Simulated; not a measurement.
# C₂H₁₀BClSi₂ (SMILES B[SiH](C)[SiH](C)Cl): what the fields show

Input

```
crystal:
  periodic: [false, false, false]
  atoms:
    - { symbol: B, position_ang: [-1.7855, -1.3155, 0.509] }
    - { symbol: Si, position_ang: [-0.4565, -0.7806, -0.7718] }
    - { symbol: C, position_ang: [1.0929, -1.6827, -0.3729] }
    - { symbol: Si, position_ang: [-0.0179, 1.4309, -0.6463] }
    - { symbol: C, position_ang: [0.454, 1.8457, 1.0715] }
    - { symbol: Cl, position_ang: [1.4081, 1.9719, -2.0016] }
    - { symbol: H, position_ang: [-1.6497, -1.0587, 1.6525] }
    - { symbol: H, position_ang: [-2.7945, -1.7551, 0.1102] }
    - { symbol: H, position_ang: [-0.8778, -1.1112, -2.0905] }
    - { symbol: H, position_ang: [0.9546, -2.7766, -0.401] }
    - { symbol: H, position_ang: [1.436, -1.4204, 0.6909] }
    - { symbol: H, position_ang: [1.9365, -1.3832, -1.0619] }
    - { symbol: H, position_ang: [-1.3811, 2.1679, -0.9797] }
    - { symbol: H, position_ang: [1.3617, 1.319, 1.347] }
    - { symbol: H, position_ang: [0.6307, 2.9298, 1.1618] }
    - { symbol: H, position_ang: [-0.3343, 1.5963, 1.8269] }
basis:
  gaussian: { orbitals: "6-31G*" }
hamiltonian:
  xc: b3lyp
  dispersion: d4
relax:
  f_tol: 0.015
  max_steps: 40
output:
  orbitals: {}
```

Command:

```sh
dft run input.yaml --threads 2 --pin off --max-ram 3072MiB --backend cpu --events-out ev --progress --plain --runs-dir out
```

The fields are those of the run's last geometry, not of the input's.

Method: RKS B3LYP-D4/6-31G*.

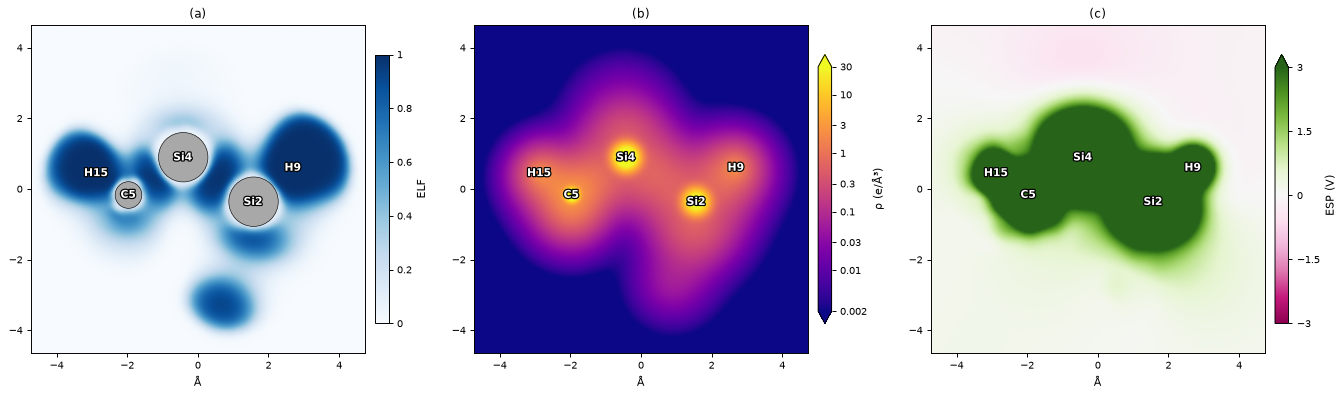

Figure 1. (a) electron localisation function; (b) electron density; (c) electrostatic potential on the plane of atoms Si4, C5 and H15. Grey discs cover the atomic cores in the ELF map.

What do the fields say about this system?

Answer. Atoms in the plane: Si, C and H.
C–Si (1.88 Å): ρ at the midpoint is about 0.95 e/Å³; the ELF peaks at about 0.95 between the atoms, as expected for localised, covalent bonding.
Si–Si (2.36 Å): ρ at the midpoint is about 0.61 e/Å³; the ELF peaks at about 1 between the atoms: a shared electron pair.
C–H (1.10 Å): the density is about 1.9 e/Å³ at the midpoint; the ELF climbs to about 1 towards the hydrogen, as it does in any bond to H; an ordinary covalent bond to hydrogen.
Si–H (1.49 Å): ρ is about 0.77 e/Å³ halfway; the ELF climbs to about 1 towards the hydrogen.
In this plane, outside the dense part of the molecule, the potential is most negative (−0.5 V) near Cl6, which lies off the plane.

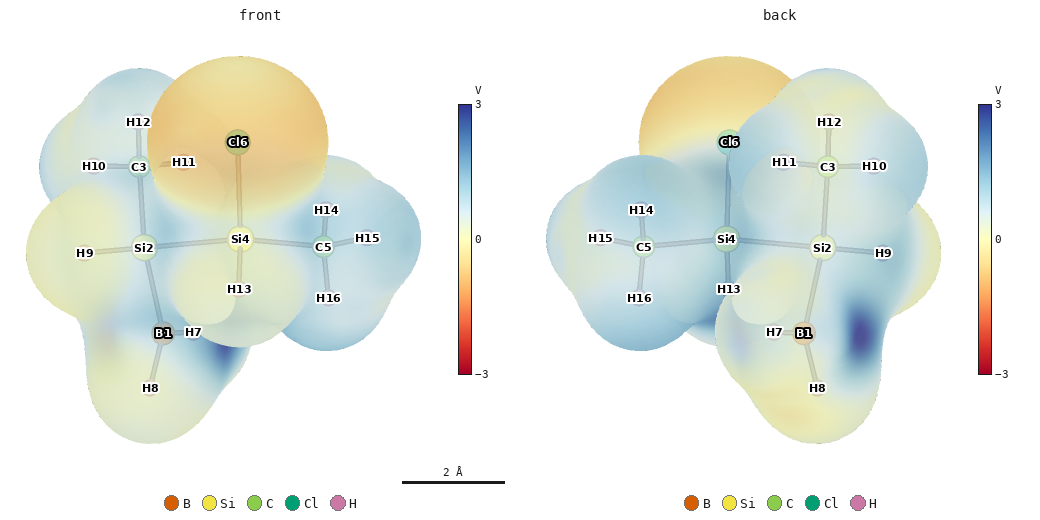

Figure 2. The molecular electrostatic potential painted on the density surface at 0.004 e/bohr³, seen from the front and from behind; red is negative and blue positive.

Where is the surface potential most negative and most positive?

Answer. The most negative region (about −0.8 V) lies over Cl6, the most positive (about +2.8 V) over B1.

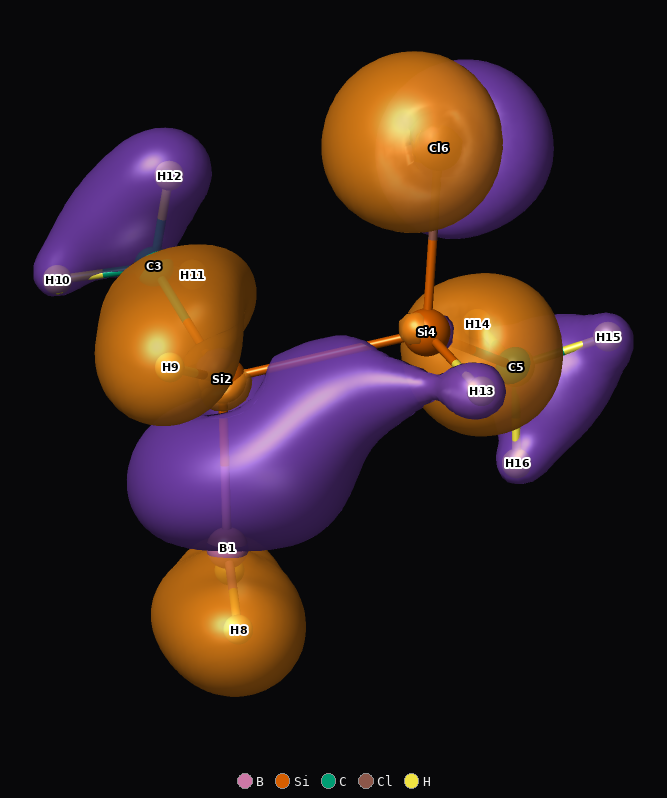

Figure 3. The HOMO−1 at ±0.08 Å⁻³ᐟ² (orange and purple are the two phases), seen across its widest extent.

Describe this orbital and give its energy.

Answer. By Hirshfeld shares it lies mainly on Cl6 (about 20 %), Si2 (about 20 %), B1 (about 15 %), C5 (about 10 %), C3 (about 10 %) and Si4 (about 5 %). Its energy is −8.22 eV.

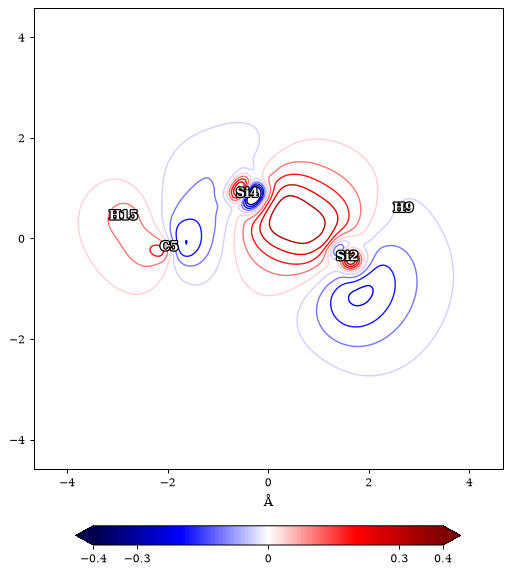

Figure 4. One frontier orbital on the plane of atoms Si4, C5 and H15 (values in Å⁻³ᐟ²; the overall sign is arbitrary).

Which orbital is it: HOMO or LUMO?

Answer. The HOMO, at −7.21 eV. Its weight (Hirshfeld) is mainly on Si2 (about 30 %), Si4 (about 20 %), Cl6 (about 20 %) and B1 (about 15 %).

Run time: the B3LYP-D4/6-31G* relaxation behind this (16 atoms in its input) took 2.5 min of wall time on 2 threads of Intel Xeon Platinum 8259CL (Skylake/Cascade Lake), with a peak memory of 0.35 GiB. The host was shared with other jobs. The program was a development build.
